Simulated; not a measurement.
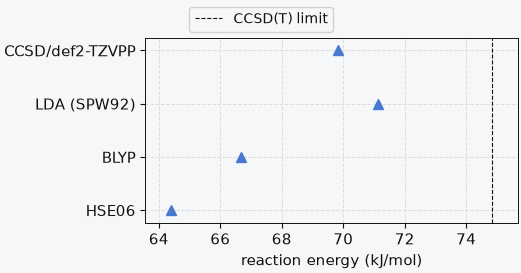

Electronic reaction energy of C₂H₈AlNO (C[CH2][Al]([NH2])[OH]) + H₂ ([H][H]) → C₂H₇AlO (C[CH2][AlH][OH]) + NH₃ (N) (SMILES in brackets) at several levels (functionals in def2-TZVPP unless a basis is named), isolated molecules at PBE0-D4 triple-zeta geometries, minima by their frequencies, no zero-point or thermal terms. The line is frozen-core CCSD(T) at the basis limit (MP2 extrapolated from triple and quadruple zeta, plus CCSD(T) less MP2 in a smaller set). The distance of CCSD/def2-TZVPP to the limit includes basis error.

### What do zero-point energy and temperature add?

Zero-point change 13.9 kJ/mol; at 298.15 K and 1 bar the CCSD(T) limit plus thermal terms gives an enthalpy of reaction of 85.5 and a free energy of 78.0 kJ/mol (harmonic PBE0-D4 modes, ideal gas).

### Give the values.

| level | kJ/mol | less CCSD(T) limit |
| --- | --- | --- |
| CCSD/def2-TZVPP | 69.8 | −5.0 |
| LDA (SPW92) | 71.1 | −3.7 |
| BLYP | 66.7 | −8.2 |
| HSE06 | 64.4 | −10.4 |
| CCSD(T) limit | 74.8 | 0.0 |

Note: one conformer of each flexible molecule.
